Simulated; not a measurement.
## Energy of AlO along an even scaling of the cell

System: AlO (Pm-3m, 2 atoms in the cell).
Method: Kohn-Sham DFT of a periodic cell, PBE, built-in PAW earlier set, no spin polarisation.

The 6 runs differ only in the geometry, by an even scaling of the cell at fixed fractional positions. The structure was built on a prototype by a generator; it need not be a known phase.

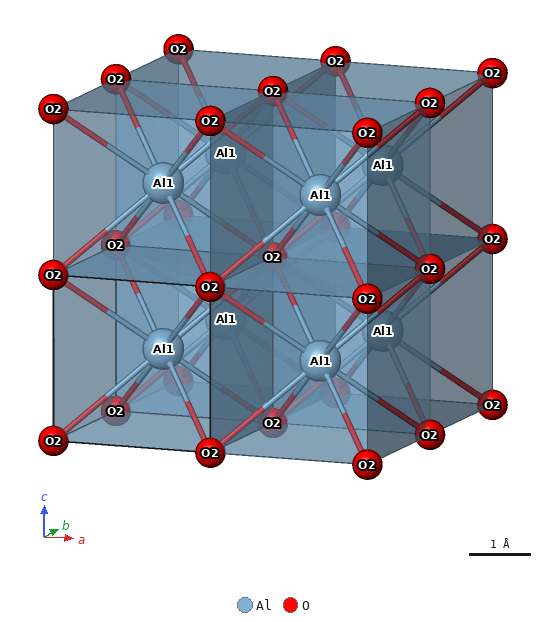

Figure 1. The structure of run 4 (polyhedral view of the cell of the calculation, repeated 2 × 2 × 2, seen slightly off an axis; polyhedra are completed across the faces of the cell; atoms are numbered from 1 in the order of the input). An atom can appear more than once, as a periodic image.

## Input of run 4
```yaml
crystal:
  lattice:
    - [2.7875295411, 0.0, 0.0]
    - [0.0, 2.7875295411, 0.0]
    - [0.0, 0.0, 2.7875295411]
  atoms:
    - { symbol: Al, position: [0.5, 0.5, 0.5] }
    - { symbol: O, position: [0.0, 0.0, 0.0] }
hamiltonian:
  xc: pbe
  pseudopotentials: { kind: paw, level: accurate }
kpoints:
  mp_grid: { grid: [10, 10, 10] }
scf:
  occupations: { method: fermi_dirac, width: 0.05 }
output:
  forces: true
  stress: true
  eigenvalues: true
```

Command:
```bash
dft run input.yaml --threads 2 --pin off --max-ram 5632MiB --backend cpu --events-out ev --progress --plain --runs-dir out
```

Lattice vectors (Å) and fractional positions of run 4:
```
   2.787530    0.000000    0.000000
   0.000000    2.787530    0.000000
   0.000000    0.000000    2.787530
Al  0.500000  0.500000  0.500000
O   0.000000  0.000000  0.000000
```

Run 5 differs from it as follows:
```diff
-    - [2.7875295411, 0.0, 0.0]
-    - [0.0, 2.7875295411, 0.0]
-    - [0.0, 0.0, 2.7875295411]
+    - [2.8056308895, 0.0, 0.0]
+    - [0.0, 2.8056308895, 0.0]
+    - [0.0, 0.0, 2.8056308895]
```

## Results, with one run withheld

```tsv
run	volume per atom (Å³)	free energy per atom, from the lowest run given (meV)	pressure (GPa)
1	10.193	7.51	5.80
2	10.405	1.85	2.79
3	10.618	0.00	0.04
4	10.830	1.63	−2.46
5	11.042	?	?
6	11.255	14.10	−6.81
```

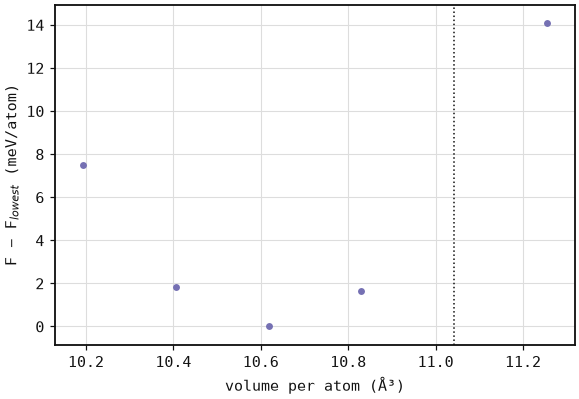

Figure 2. Free energy per atom of the runs given; the dotted line marks run 5.

Estimate the energy of run 5 from the others.

A cubic polynomial in V^(−2/3) (the Birch–Murnaghan form), fitted to the 5 runs given, misses them by under 0.01 meV per atom. With x = V^(−2/3) − 0.20659 Å⁻², it reads F = 0.031361 − 170.2 x + 2.2796e+05 x² − 1.3757e+05 x³ (meV per atom). At run 5 it gives 6.41 meV per atom, and the run itself gives 6.43. The slope of the fit gives a pressure −dF/dV of −4.73 GPa there, and the run prints −4.74 GPa. The fit has its minimum at 10.621 Å³ per atom, where V d²F/dV² gives 131 GPa: the bulk modulus at this level, since symmetry fixes the shape and the positions.

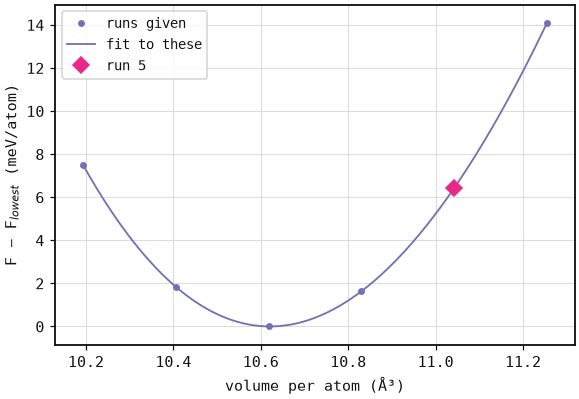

Figure 3. The fit and the withheld run.

## Output, shortened to warnings, some set-up lines, iterations and results (run 5)
```
Basis set: ecut = 1050 eV, 1743 PW (Γ), exchange–correlation on 60×60×60 points (8 copies of the dense FFT grid, shifted against one another)
Symmetry: 48 space group operations
k-points: 56 of 1000
Initial density: superposition of atomic densities (chi_scale 0.1, normalization cell, long waves kept (reshape's long-wave potential 0.00 eV rms))
[...]
SCF iter   1: F=—  HF=-2997.652449 eV  |F-HF|=—  |Δ(HF+E_count)|=         —  Δρ=8.95e-2  dr2=1.15e0  ethr=3.10e-3  ⟨swp⟩=6.9  Hψ=5019  notcnv=0
SCF iter   2: F=—  HF=-2997.412831 eV  |F-HF|=—  |Δ(HF+E_count)|=   2.40e-1  Δρ=4.87e-2  dr2=3.68e-1  ethr=3.10e-3  ⟨swp⟩=2.2  Hψ=1433  notcnv=0
SCF iter   3: F=—  HF=-2997.314804 eV  |F-HF|=—  |Δ(HF+E_count)|=   9.80e-2  Δρ=4.85e-3  dr2=3.24e-3  ethr=2.16e-3  ⟨swp⟩=3.6  Hψ=1303  notcnv=0
SCF iter   4: F=—  HF=-2997.314712 eV  |F-HF|=—  |Δ(HF+E_count)|=   9.15e-5  Δρ=1.00e-3  dr2=6.14e-5  ethr=1.91e-5  ⟨swp⟩=2.1  Hψ=1505  notcnv=0
SCF iter   5: F=—  HF=-2997.314725 eV  |F-HF|=—  |Δ(HF+E_count)|=   1.29e-5  Δρ=1.09e-4  dr2=1.16e-6  ethr=3.61e-7  ⟨swp⟩=2.1  Hψ=1163  notcnv=0
SCF iter   6: F=-2997.314725 eV  HF=-2997.314725 eV  |F-HF|=5.12e-9  |Δ(HF+E_count)|=   1.80e-7  Δρ=1.09e-5  dr2=8.25e-9  ethr=5.88e-10  ⟨swp⟩=7.4  Hψ=4029  notcnv=0
SCF 1 converged in 6 iterations: F = -2997.314725 eV  dr2 = 8.25e-9
SCF converged after 6 iterations
Free energy (F): -2997.314725 eV
Harris-Foulkes:  -2997.314725 eV  (|F-HF|=5.12e-9)
Internal energy: -2997.303674 eV  (E = F + TS)
E sigma→0 (E₀):  -2997.309200 eV
Entropy (-TS):   -0.011051 eV (-5.526 meV/atom)
Fermi energy:    11.171204 eV
--- Per-component energies (eV) ---
  E_band       = -494.399895
  E_kinetic    = 494.008789
  E_local      = -2566.563082  (includes V_loc(G=0)·N_el)
  E_nonlocal   = 376.397837
  E_hartree    = 736.088647
  E_xc         = -164.258830
  E_vxc        = -202.874454  (∫ρ·V_xc dr)
  E_paw        = -458.199581  (= ΣΔE_a, less E_core_relax)
  E_vpaw       = -67.547742  (= ΣTr[D̂ρ^β], less what the cores' own moments, if any, meet on the grid)
  E_core_relax = -0.000005  (the energy of the cores' relaxation)
  E_aug_tail   = -0.000008  (compensation charges beyond the density's cutoff)
  E_ewald      = -1414.777441
  E_smearing   = -0.011051  (= −TS)
  E_closure    = -0.000000  (closes the sum)
  Σ components = -2997.314725   (vs F -2997.314725, Δ=0.00e0)
--- Forces (eV/Å), atoms counted from 1 ---
  atom   1  Al     0.00000000     0.00000000     0.00000000
  atom   2  O      0.00000000    -0.00000000     0.00000000
  max |Σ_I F_I| component: 3.37e-29 eV/Å
--- Stress (GPa, compression-positive) ---
       -4.740705       0.000000       0.000000
        0.000000      -4.740705       0.000000
        0.000000       0.000000      -4.740705
  P = ⅓ Tr σ = -4.7407 GPa (-47.407 kbar)
```

Notes: The cell holds an odd number of electrons but the run has no spin polarisation, so a band is left half filled.

Cost: 6 timed runs behind this (PBE single point; inputs of 2 atoms) needed 1.5 to 1.6 s of wall time each (median 1.6 s), on 2 threads of Arm Neoverse V2. The hosts were shared with other jobs. The program was a development build.
